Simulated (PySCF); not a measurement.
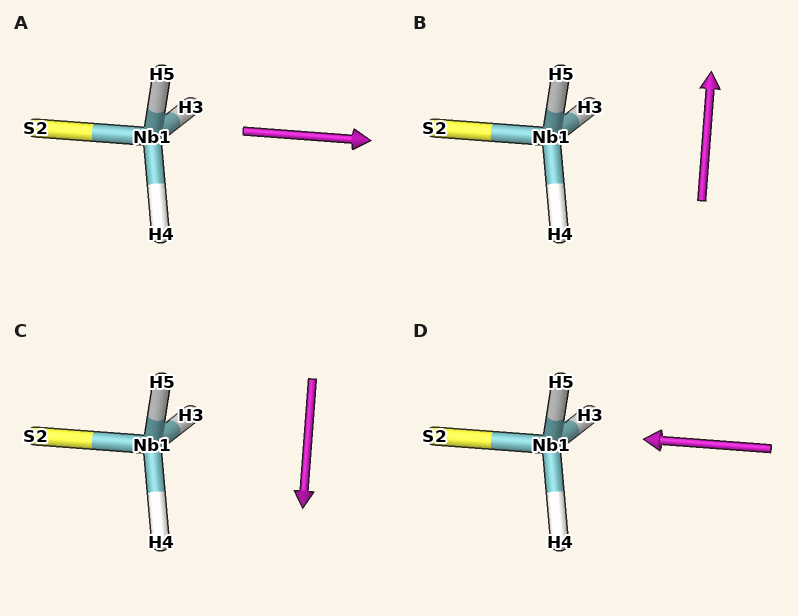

The same molecule four times, each with an arrow. Charge 0, singlet. The geometry was computed by an optimisation with PBE0/def2-TZVP with core potentials. Method: RKS-based PBE0, Nb def2-TZVP with ECP28, S def2-TZVP, H def2-TZVP; scalar-relativistic core potentials; density fitting (PySCF 2.14.0).

Which arrow points along the dipole moment, from the negative to the positive end?

Answer. A. The dipole moment is 2.23 D; it points from the side of S2 to the side of H3, H4, H5 (the outermost atoms at the two ends).

The search tried a few shapes and spins; others may lie lower.

Run time: the PySCF run behind this (5 atoms in its input) took 17 s on 4 threads (processor not recorded).
